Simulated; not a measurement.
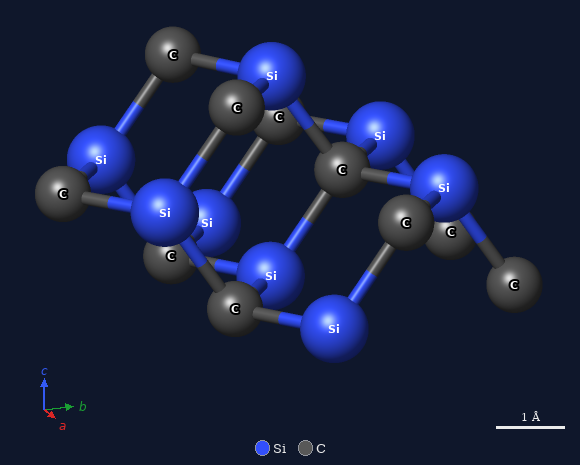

Starting structure of a slab of composition Si8C8. The picture is a ball-and-stick view of the atoms within 4.2 Å of the atom that moves most (axes of the 3 × 2 repeat of the cell, outlined in the plane, without the vacuum (origin shifted)), seen slightly off an axis.

Method: DFT, PBEsol, PAW, plane waves.

Input file:
```yaml
crystal:
  lattice:
    - [2.178427, -2.178427, 0.000000]
    - [0.000000, 0.000000, 4.356853]
    - [-16.816881, -16.816881, 0.000000]
  atoms:
    - { symbol: Si, position: [0.005541, 0.005756, 0.533215] }
    - { symbol: Si, position: [0.999155, 0.993008, 0.272697] }
    - { symbol: Si, position: [0.006653, 0.991584, 0.660250] }
    - { symbol: Si, position: [0.991005, 0.998482, 0.401722] }
    - { symbol: Si, position: [0.505846, 0.499150, 0.725951] }
    - { symbol: Si, position: [0.498511, 0.498964, 0.468186] }
    - { symbol: Si, position: [0.499837, 0.501888, 0.598579] }
    - { symbol: Si, position: [0.491645, 0.502078, 0.338307] }
    - { symbol: C, position: [0.999611, 0.253975, 0.727535] }
    - { symbol: C, position: [0.004409, 0.248900, 0.468336] }
    - { symbol: C, position: [0.993155, 0.258571, 0.596408] }
    - { symbol: C, position: [0.011759, 0.246905, 0.337923] }
    - { symbol: C, position: [0.504293, 0.745309, 0.660691] }
    - { symbol: C, position: [0.507853, 0.755563, 0.402933] }
    - { symbol: C, position: [0.486580, 0.746440, 0.531822] }
    - { symbol: C, position: [0.503129, 0.750773, 0.272361] }
kpoints:
  mp_grid: { grid: [6, 4, 1] }
hamiltonian:
  xc: pbesol
scf:
  occupations: { method: fermi_dirac, width: 0.01 }
relax:
  f_tol: 0.03
  max_steps: 80
  escape_saddle: false
  adjacent_minimum: "off"
output:
  forces: true
  eigenvalues: true
  populations: true
```

Command:
```bash
dft run in.yaml --threads 2 --pin off --max-ram 30400MiB --runs-dir r --events-out ev --progress --plain --backend cuda --devices 0, --max-vram 18GiB
```

Q: What does the optimiser find from here?

A: The largest moves relative to the layer's centre, 0.30 Å, are those of Si2 and Si5. Si2 goes at 32° to the normal (+c side). Largest moves by element: Si 0.30 Å, C 0.08 Å. The cell doesn't change. Some distances before and after: Si2–C16 1.877 → 1.778 Å, Si2–C16 (another image) 1.857 → 1.778 Å, Si8–C12 1.950 → 1.873 Å, Si4–C12 1.865 → 1.929 Å. Among the angles between lasting bonds that change: Si2–C12–Si4 108.9° → 98.2°, Si2–C16–Si8 109.6° → 100.1°, C16–Si2–C16 111.2° → 120.1°. Over 3 accepted moves (4 points after the start) the energy falls by 1.507 eV per cell of the calculation. The largest force component goes from 2.8 to 0.022 eV/Å. 1 step only repeated the SCF at the same geometry.

Final geometry:

```xyz
16
Lattice="2.1784 -2.1784 0.0000 0.0000 0.0000 4.3569 -16.8169 -16.8169 0.0000" Properties=species:S:1:pos:R:3 pbc="T T T"
Si   -8.9525   -8.9547    0.0230
Si   -4.7658   -4.7693    4.1662
Si  -11.1679  -11.1697    0.0235
Si   -6.7788   -6.7816    0.0119
Si  -10.9527  -13.1327    1.9872
Si   -6.7664   -8.9473    2.2015
Si   -8.9400  -11.1204    2.1900
Si   -4.5508   -6.7324    2.2024
C   -12.2175  -12.2191    1.1347
C    -7.8597   -7.8622    1.1122
C   -10.0427  -10.0447    1.0990
C    -5.6706   -5.6737    1.1374
C   -10.0481  -12.2284    3.3154
C    -5.6761   -7.8573    3.2778
C    -7.8593  -10.0399    3.2905
C    -3.5011   -5.6830    3.3136
```

The end point in the same view:

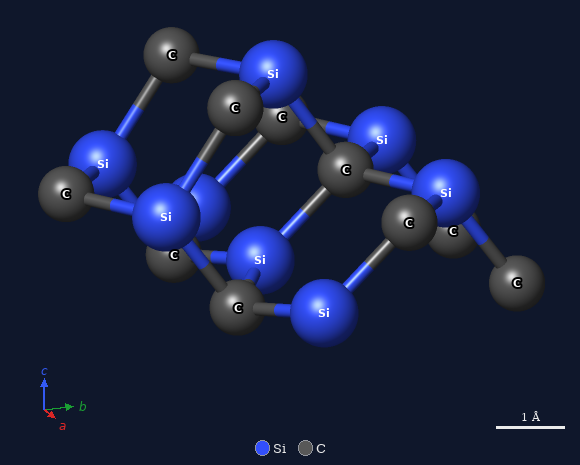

Run time: the run behind this (16 atoms in its input, 2 SCF iterations) took 14 s (wall time) on one NVIDIA H100 GPU, with 2 threads of AMD EPYC 7R13. The host was shared with other jobs. The program was a development build.
